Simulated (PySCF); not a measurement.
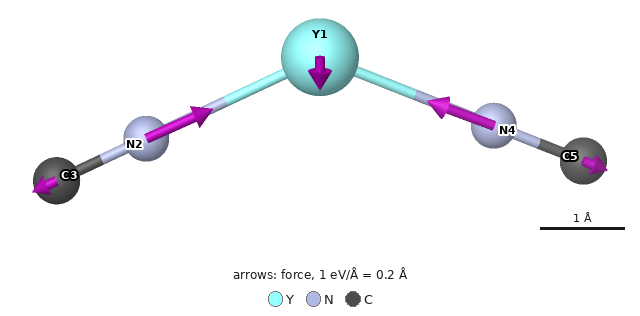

Starting geometry of YC$_{2}$N$_{2}$ (charge +1) with the computed forces as purple arrows. A ball-and-stick model, seen at a tilt.

The calculation used PySCF 2.14.0, RKS PBE0, Y def2-SVP with ECP28, N def2-SVP, C def2-SVP; non-relativistic Hamiltonian with scalar-relativistic core potentials; density fitting. (symmetry kept (C2v))

Question: Is this structure relaxed? If not, where do the atoms go?

Answer: It isn't relaxed: the largest force vector, on N atoms, is 4.38 eV/Å. The final displacements have little in common with the starting forces (cosine between the two patterns 0.22). After 14 geometry steps the energy has fallen by 0.724 eV. Largest force component: 4 eV/Å at the start, 0.0022 eV/Å at the end. The largest moves after the best rigid fit, 0.48 Å, are those of C3 and C5. By element the largest moves are C 0.48 Å, N 0.36 Å, Y 0.25 Å. Among the contacts that change: Y1–N2 2.288 → 2.080 Å, N2–C3 1.180 → 1.198 Å. Bond angles that change, for instance: N2–Y1–N4 131.8° → 113.0°. The run took 24 s on 2 threads of Arm Neoverse V2, on a shared host, peak memory 0.57 GiB.
